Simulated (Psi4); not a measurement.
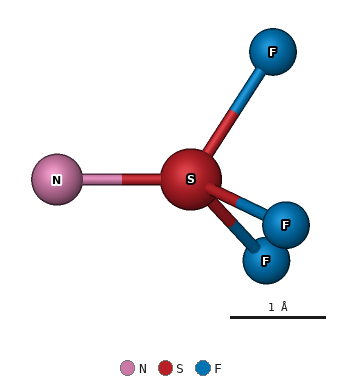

Figure 1. The input geometry (ball-and-stick view, seen on its broad side). Bond lengths as drawn: F–S 1.62 Å and N–S 1.41 Å.

**Molecular dynamics, with input and output: NSF3 (part 1 of 2)**

System: NSF3.
Method: MP2/6-311G**, RHF (Psi4 1.11).

The geometry comes from this level: GFN2-xTB.

Input file (run_ase.py):
```python
import numpy as np
from ase.calculators.psi4 import Psi4
from ase.io import read
from ase import units
from ase.md.velocitydistribution import MaxwellBoltzmannDistribution, Stationary
from ase.md.verlet import VelocityVerlet

mol = read('f3ns.xyz')
calc = Psi4(atoms=mol, method='mp2', basis='6-311G**', memory='1600MB', num_threads=1, charge=0, multiplicity=1, label='calc', reference='rhf')
calc.psi4.set_options({'freeze_core': True})
mol.calc = calc

MaxwellBoltzmannDistribution(mol, temperature_K=100.0, rng=np.random.default_rng(733))
Stationary(mol)
dyn = VelocityVerlet(mol, 0.25 * units.fs)
def show():
    ep, ek = mol.get_potential_energy(), mol.get_kinetic_energy()
    print(f'step {dyn.nsteps:3d}  Epot {ep:14.6f}  Ekin {ek:9.6f}  Etot {ep + ek:14.6f} eV  T {mol.get_temperature():7.1f} K')
dyn.attach(show)
dyn.run(40)
```

File f3ns.xyz:
```
5
F3NS
N     -0.358080    -0.004690     1.626160
S     -0.053300    -0.000320     0.245520
F      1.060160    -0.972240    -0.423820
F     -1.148560    -0.328830    -0.906480
F      0.499780     1.306070    -0.541380
```

Hardware: 1 thread of AMD EPYC (Zen 5), 176 GiB of memory available, shared host.

Launch command:
```bash
python run_ase.py
```

What the program printed:
```
gradient() will perform analytic gradient computation.
    SCF Algorithm Type (re)set to DF.

   => Loading Basis Set <=

    Name: 6-311G**
    Role: ORBITAL
    Keyword: BASIS

         ---------------------------------------------------------
                                   SCF
                              RHF Reference
                        1 Threads,   1525 MiB Core
         ---------------------------------------------------------

  ==> Geometry <==

    Molecular point group: c1
    Full point group: C1

    Geometry (in Angstrom), charge = 0, multiplicity = 1:

       Center              X                  Y                   Z               Mass
    ------------   -----------------  -----------------  -----------------  -----------------
         N           -0.398099588486     0.005745873538     1.697832251039    14.003074004430
         S           -0.064721925805     0.011778680929     0.268536047224    31.972071174400
         F            1.022112522525    -0.986042134684    -0.352952837857    18.998403162730
         F           -1.147006867497    -0.325336979681    -0.876680319978    18.998403162730
         F            0.527239318474     1.287321896848    -0.473695484893    18.998403162730

  Running in c1 symmetry.

  Rotational constants: A =      0.16225  B =      0.14596  C =      0.14371 [cm^-1]
  Rotational constants: A =   4864.14897  B =   4375.63766  C =   4308.23083 [MHz]
  Nuclear repulsion =  275.348507781749220

  Charge       = 0
  Multiplicity = 1
  Electrons    = 50
  Nalpha       = 25
  Nbeta        = 25

  ==> Algorithm <==

  SCF Algorithm Type is DF.
  DIIS enabled.
  MOM disabled.
  Fractional occupation disabled.
  Guess Type is SAD.
  Energy threshold   = 1.00e-10
  Density threshold  = 1.00e-10
  Integral threshold = 1.00e-12

  ==> Primary Basis <==

  Basis Set: 6-311G**
    Blend: 6-311G**
    Number of shells: 44
    Number of basis functions: 98
    Number of Cartesian functions: 103
    Spherical Harmonics?: true
    Max angular momentum: 2

   => Loading Basis Set <=

    Name: (6-311G** AUX)
    Role: JKFIT
    Keyword: DF_BASIS_SCF

  ==> Integral Setup <==

  DFHelper Memory: AOs need 0.033 GiB; user supplied 1.118 GiB.
  SCF_SUBTYPE=INCORE selected. In-core MEM_DF algorithm will be used.
  Using in-core AOs.

  ==> MemDFJK: Density-Fitted J/K Matrices <==

    J tasked:                   Yes
    K tasked:                   Yes
    wK tasked:                   No
    Memory [MiB]:              1144
    Algorithm:                 Core
    Schwarz Cutoff:           1E-12
    Mask sparsity (%):       4.0192
    Fitting Condition:        1E-10

   => Auxiliary Basis Set <=

  Basis Set: (6-311G** AUX)
    Blend: CC-PVTZ-JKFIT
    Number of shells: 137
    Number of basis functions: 437
    Number of Cartesian functions: 529
    Spherical Harmonics?: true
    Max angular momentum: 4

  Minimum eigenvalue in the overlap matrix is 1.3973401382E-02.
  Reciprocal condition number of the overlap matrix is 3.5628172511E-03.
    Using symmetric orthogonalization.

  ==> Pre-Iterations <==

  SCF Guess: Superposition of Atomic Densities via on-the-fly atomic UHF (no occupation information).

   -------------------------
    Irrep   Nso     Nmo
   -------------------------
     A         98      98
   -------------------------
    Total      98      98
   -------------------------

  ==> Iterations <==

                           Total Energy        Delta E     RMS |[F,P]|

   @DF-RHF iter SAD:  -749.85733616444156   -7.49857e+02   0.00000e+00
   @DF-RHF iter   1:  -749.90351135649757   -4.61752e-02   8.02894e-03 DIIS/ADIIS
   @DF-RHF iter   2:  -749.95290372865918   -4.93924e-02   7.32233e-03 DIIS/ADIIS
   @DF-RHF iter   3:  -750.15860599474104   -2.05702e-01   9.86885e-04 DIIS/ADIIS
   @DF-RHF iter   4:  -750.16211467114465   -3.50868e-03   3.65266e-04 DIIS/ADIIS
   @DF-RHF iter   5:  -750.16270507421939   -5.90403e-04   8.41242e-05 DIIS
   @DF-RHF iter   6:  -750.16276004448446   -5.49703e-05   1.96968e-05 DIIS
   @DF-RHF iter   7:  -750.16276486305628   -4.81857e-06   4.14857e-06 DIIS
   @DF-RHF iter   8:  -750.16276502006394   -1.57008e-07   1.66844e-06 DIIS
   @DF-RHF iter   9:  -750.16276504787982   -2.78159e-08   7.72700e-07 DIIS
   @DF-RHF iter  10:  -750.16276505645226   -8.57244e-09   3.65966e-07 DIIS
   @DF-RHF iter  11:  -750.16276505903431   -2.58206e-09   1.16224e-07 DIIS
   @DF-RHF iter  12:  -750.16276505940527   -3.70960e-10   3.39105e-08 DIIS
   @DF-RHF iter  13:  -750.16276505943472   -2.94449e-11   1.71599e-08 DIIS
   @DF-RHF iter  14:  -750.16276505944097   -6.25278e-12   6.04775e-09 DIIS
   @DF-RHF iter  15:  -750.16276505944325   -2.27374e-12   1.80120e-09 DIIS
   @DF-RHF iter  16:  -750.16276505944063    2.61480e-12   9.62900e-10 DIIS
   @DF-RHF iter  17:  -750.16276505944074   -1.13687e-13   4.20416e-10 DIIS
   @DF-RHF iter  18:  -750.16276505944165   -9.09495e-13   1.37639e-10 DIIS
   @DF-RHF iter  19:  -750.16276505944165    0.00000e+00   4.55977e-11 DIIS
  Energy and wave function converged.

  ==> Post-Iterations <==

    Orbital Energies [Eh]
    ---------------------

    Doubly Occupied:

       1A    -92.334090     2A    -26.417671     3A    -26.409946
       4A    -26.408621     5A    -15.640983     6A     -9.302404
       7A     -6.986696     8A     -6.986586     9A     -6.985227
      10A     -1.774257    11A     -1.699757    12A     -1.690989
      13A     -1.287180    14A     -1.002983    15A     -0.869841
      16A     -0.866648    17A     -0.807727    18A     -0.781819
      19A     -0.779889    20A     -0.729912    21A     -0.728106
      22A     -0.723411    23A     -0.601099    24A     -0.484825
      25A     -0.484170

    Virtual:

      26A      0.079691    27A      0.146603    28A      0.153922
      29A      0.236767    30A      0.266984    31A      0.269832
      32A      0.370811    33A      0.512533    34A      0.720414
      35A      0.785820    36A      0.788095    37A      0.871429
      38A      0.871711    39A      1.011795    40A      1.018996
      41A      1.100593    42A      1.157014    43A      1.162623
      44A      1.165687    45A      1.239972    46A      1.244115
      47A      1.311111    48A      1.320531    49A      1.434452
      50A      1.435069    51A      1.484748    52A      1.784505
      53A      1.789613    54A      1.841001    55A      1.842963
      56A      1.951393    57A      2.218176    58A      2.265551
      59A      2.265750    60A      2.502799    61A      2.504495
      62A      2.979023    63A      4.069369    64A      4.096163
      65A      4.099062    66A      4.102628    67A      4.106997
      68A      4.110218    69A      4.112833    70A      4.114837
      71A      4.116998    72A      4.159456    73A      4.162764
      74A      4.188967    75A      4.199171    76A      4.200070
      77A      4.371256    78A      4.533177    79A      4.546215
      80A      4.614221    81A      6.522582    82A      6.534095
      83A      6.536746    84A      6.632331    85A      6.635023
      86A      6.658954    87A      6.709041    88A      6.774836
      89A      6.776103    90A      8.213203    91A     18.057413
      92A     18.062717    93A     18.387166    94A     36.658735
      95A     68.538489    96A     68.544192    97A     68.641576
      98A    191.899918

    Final Occupation by Irrep:
              A
    DOCC [    25 ]
    NA   [    25 ]
    NB   [    25 ]

  @DF-RHF Final Energy:  -750.16276505944165

   => Energetics <=

    Nuclear Repulsion Energy =            275.3485077817492197
    One-Electron Energy =               -1585.4528683385890417
    Two-Electron Energy =                 559.9415954973981115
    Total Energy =                       -750.1627650594416536

Computation Completed

Properties will be evaluated at   0.000000,   0.000000,   0.000000 [a0]

Properties computed using the SCF density matrix

 Multipole Moments:

 ------------------------------------------------------------------------------------
     Multipole            Electronic (a.u.)      Nuclear  (a.u.)        Total (a.u.)
 ------------------------------------------------------------------------------------

 L = 1.  Multiply by 2.5417464519 to convert [e a0] to [Debye]
 Dipole X            :          0.5332379           -0.3801055            0.1531324
 Dipole Y            :          0.0302788            0.0229886            0.0532674
 Dipole Z            :         -2.1862113            1.6089973           -0.5772140
 Magnitude           :                                                    0.5995523

 ------------------------------------------------------------------------------------

	total time  =          1 seconds =       0.02 minutes

  //>>>>>>>>>>>>>>>>>>>>>>>>>>>>>>>>>>>//
  //               DFMP2               //
  //<<<<<<<<<<<<<<<<<<<<<<<<<<<<<<<<<<<//

   => Loading Basis Set <=

    Name: (6-311G** AUX)
    Role: RIFIT
    Keyword: DF_BASIS_MP2

	 --------------------------------------------------------
	                          DF-MP2
	      2nd-Order Density-Fitted Moller-Plesset Theory
	              RMP2 Wavefunction,   1 Threads

	 --------------------------------------------------------

   => Auxiliary Basis Set <=

  Basis Set: (6-311G** AUX)
    Blend: CC-PVTZ-RI
    Number of shells: 124
    Number of basis functions: 446
    Number of Cartesian functions: 560
    Spherical Harmonics?: true
    Max angular momentum: 4

	 --------------------------------------------------------
	                 NBF =    98, NAUX =   446
	 --------------------------------------------------------
	   CLASS    FOCC     OCC    AOCC    AVIR     VIR    FVIR
	   PAIRS       9      25      16      73      73       0
	 --------------------------------------------------------

  DFHelper Memory: AOs need 0.033 GiB; user supplied 1.118 GiB.
  SCF_SUBTYPE=INCORE selected. In-core MEM_DF algorithm will be used.
  Using in-core AOs.

         ------------------------------------------------------------
                                     CPHF
         ------------------------------------------------------------

  ==> Geometry <==

    Molecular point group: c1
    Full point group: C1

    Geometry (in Angstrom), charge = 0, multiplicity = 1:

       Center              X                  Y                   Z               Mass
    ------------   -----------------  -----------------  -----------------  -----------------
         N           -0.398099588486     0.005745873538     1.697832251039    14.003074004430
         S           -0.064721925805     0.011778680929     0.268536047224    31.972071174400
         F            1.022112522525    -0.986042134684    -0.352952837857    18.998403162730
         F           -1.147006867497    -0.325336979681    -0.876680319978    18.998403162730
         F            0.527239318474     1.287321896848    -0.473695484893    18.998403162730

  Nuclear repulsion =  275.348507781749220
  Reference energy  = -750.162765059441654

  ==> Basis Set <==

  Basis Set: 6-311G**
    Blend: 6-311G**
    Number of shells: 44
    Number of basis functions: 98
    Number of Cartesian functions: 103
    Spherical Harmonics?: true
    Max angular momentum: 2

   Number of roots    =         1
   Preconditioning    =    JACOBI
   Convergence cutoff =     1E-06
   Maximum iterations =       100

  ==> MemDFJK: Density-Fitted J/K Matrices <==

    J tasked:                   Yes
    K tasked:                   Yes
    wK tasked:                   No
    Memory [MiB]:              1144
    Algorithm:                 Core
    Schwarz Cutoff:           1E-12
    Mask sparsity (%):       4.0192
    Fitting Condition:        1E-10

   => Auxiliary Basis Set <=

  Basis Set: (6-311G** AUX)
    Blend: CC-PVTZ-JKFIT
    Number of shells: 137
    Number of basis functions: 437
    Number of Cartesian functions: 529
    Spherical Harmonics?: true
    Max angular momentum: 4

  ==> CPHF Iterations <==

  => Iterations <=

             Iter  Converged  Remaining    Residual
  CGR           1          0          1   1.129E-01
  CGR           2          0          1   3.244E-02
  CGR           3          0          1   1.061E-02
  CGR           4          0          1   4.940E-03
  CGR           5          0          1   1.169E-03
  CGR           6          0          1   4.832E-04
  CGR           7          0          1   2.342E-04
  CGR           8          0          1   8.842E-05
  CGR           9          0          1   2.270E-05
  CGR          10          0          1   8.589E-06
  CGR          11          0          1   1.980E-06
  CGR          12          1          0   5.079E-07

    CGRSolver converged.

  ==> DFCorrGrad: Density-Fitted Correlated Gradients <==

    Integrals threads:           1
    Memory [GiB]:            1.118
    Schwarz Cutoff:          0E+00
    Fitting Condition:       1E-10

   => Auxiliary Basis Set <=

  Basis Set: (6-311G** AUX)
    Blend: CC-PVTZ-JKFIT
    Number of shells: 137
    Number of basis functions: 437
    Number of Cartesian functions: 529
    Spherical Harmonics?: true
    Max angular momentum: 4

	-----------------------------------------------------------
	 ==================> DF-MP2 Energies <====================
	-----------------------------------------------------------
	 Reference Energy          =    -750.1627650594416536 [Eh]
	 Singles Energy            =      -0.0000000000000000 [Eh]
	 Same-Spin Energy          =      -0.2705487521753537 [Eh]
	 Opposite-Spin Energy      =      -0.7059150025690911 [Eh]
	 Correlation Energy        =      -0.9764637547444448 [Eh]
	 Total Energy              =    -751.1392288141861400 [Eh]
	-----------------------------------------------------------
	 ================> DF-SCS-MP2 Energies <==================
	-----------------------------------------------------------
	 SCS Same-Spin Scale       =       0.3333333333333333 [-]
	 SCS Opposite-Spin Scale   =       1.2000000000000000 [-]
	 SCS Same-Spin Energy      =      -0.0901829173917846 [Eh]
	 SCS Opposite-Spin Energy  =      -0.8470980030829093 [Eh]
	 SCS Correlation Energy    =      -0.9372809204746938 [Eh]
	 SCS Total Energy          =    -751.1000459799163309 [Eh]
	-----------------------------------------------------------

  -Total Gradient:
     Atom            X                  Y                   Z
    ------   -----------------  -----------------  -----------------
       1       -0.008019956473    -0.001216500821     0.037157913288
       2        0.014005420868     0.009074702827    -0.046162304292
       3       -0.001078936418    -0.001307969713     0.002652108175
       4       -0.004527772631    -0.004217844634    -0.000250244897
       5       -0.000378755342    -0.002332387662     0.006602527717

	total time  =          1 seconds =       0.02 minutes
```

Standard output:
```
step   0  Epot  -20439.535998  Ekin  0.049436  Etot  -20439.486562 eV  T    76.5 K
step   1  Epot  -20439.536187  Ekin  0.049625  Etot  -20439.486562 eV  T    76.8 K
step   2  Epot  -20439.536743  Ekin  0.050179  Etot  -20439.486563 eV  T    77.6 K
step   3  Epot  -20439.537650  Ekin  0.051085  Etot  -20439.486565 eV  T    79.0 K
step   4  Epot  -20439.538888  Ekin  0.052321  Etot  -20439.486566 eV  T    81.0 K
step   5  Epot  -20439.540427  Ekin  0.053859  Etot  -20439.486569 eV  T    83.3 K
step   6  Epot  -20439.542234  Ekin  0.055663  Etot  -20439.486571 eV  T    86.1 K
step   7  Epot  -20439.544266  Ekin  0.057692  Etot  -20439.486574 eV  T    89.3 K
step   8  Epot  -20439.546480  Ekin  0.059903  Etot  -20439.486577 eV  T    92.7 K
step   9  Epot  -20439.548825  Ekin  0.062245  Etot  -20439.486580 eV  T    96.3 K
step  10  Epot  -20439.551251  Ekin  0.064667  Etot  -20439.486583 eV  T   100.1 K
step  11  Epot  -20439.553706  Ekin  0.067119  Etot  -20439.486587 eV  T   103.9 K
step  12  Epot  -20439.556137  Ekin  0.069548  Etot  -20439.486590 eV  T   107.6 K
step  13  Epot  -20439.558495  Ekin  0.071902  Etot  -20439.486593 eV  T   111.3 K
step  14  Epot  -20439.560730  Ekin  0.074135  Etot  -20439.486596 eV  T   114.7 K
step  15  Epot  -20439.562798  Ekin  0.076200  Etot  -20439.486598 eV  T   117.9 K
step  16  Epot  -20439.564658  Ekin  0.078057  Etot  -20439.486600 eV  T   120.8 K
step  17  Epot  -20439.566273  Ekin  0.079671  Etot  -20439.486602 eV  T   123.3 K
step  18  Epot  -20439.567615  Ekin  0.081011  Etot  -20439.486604 eV  T   125.3 K
step  19  Epot  -20439.568658  Ekin  0.082053  Etot  -20439.486605 eV  T   127.0 K
step  20  Epot  -20439.569385  Ekin  0.082779  Etot  -20439.486605 eV  T   128.1 K
step  21  Epot  -20439.569784  Ekin  0.083179  Etot  -20439.486605 eV  T   128.7 K
step  22  Epot  -20439.569853  Ekin  0.083247  Etot  -20439.486605 eV  T   128.8 K
step  23  Epot  -20439.569591  Ekin  0.082987  Etot  -20439.486605 eV  T   128.4 K
step  24  Epot  -20439.569009  Ekin  0.082405  Etot  -20439.486604 eV  T   127.5 K
step  25  Epot  -20439.568120  Ekin  0.081517  Etot  -20439.486602 eV  T   126.1 K
step  26  Epot  -20439.566943  Ekin  0.080343  Etot  -20439.486601 eV  T   124.3 K
step  27  Epot  -20439.565506  Ekin  0.078907  Etot  -20439.486599 eV  T   122.1 K
step  28  Epot  -20439.563835  Ekin  0.077239  Etot  -20439.486597 eV  T   119.5 K
step  29  Epot  -20439.561966  Ekin  0.075372  Etot  -20439.486594 eV  T   116.6 K
step  30  Epot  -20439.559934  Ekin  0.073342  Etot  -20439.486592 eV  T   113.5 K
step  31  Epot  -20439.557779  Ekin  0.071189  Etot  -20439.486589 eV  T   110.1 K
step  32  Epot  -20439.555540  Ekin  0.068953  Etot  -20439.486587 eV  T   106.7 K
step  33  Epot  -20439.553260  Ekin  0.066676  Etot  -20439.486584 eV  T   103.2 K
step  34  Epot  -20439.550980  Ekin  0.064398  Etot  -20439.486581 eV  T    99.6 K
step  35  Epot  -20439.548741  Ekin  0.062162  Etot  -20439.486579 eV  T    96.2 K
step  36  Epot  -20439.546585  Ekin  0.060009  Etot  -20439.486577 eV  T    92.8 K
step  37  Epot  -20439.544549  Ekin  0.057975  Etot  -20439.486574 eV  T    89.7 K
step  38  Epot  -20439.542671  Ekin  0.056099  Etot  -20439.486572 eV  T    86.8 K
step  39  Epot  -20439.540982  Ekin  0.054412  Etot  -20439.486570 eV  T    84.2 K
step  40  Epot  -20439.539513  Ekin  0.052945  Etot  -20439.486569 eV  T    81.9 K
```

Run time: the Psi4 run behind this (5 atoms in its input) needed 99 s of wall time on one thread of AMD EPYC 9R45 (Zen 5). The machine was shared with other jobs.
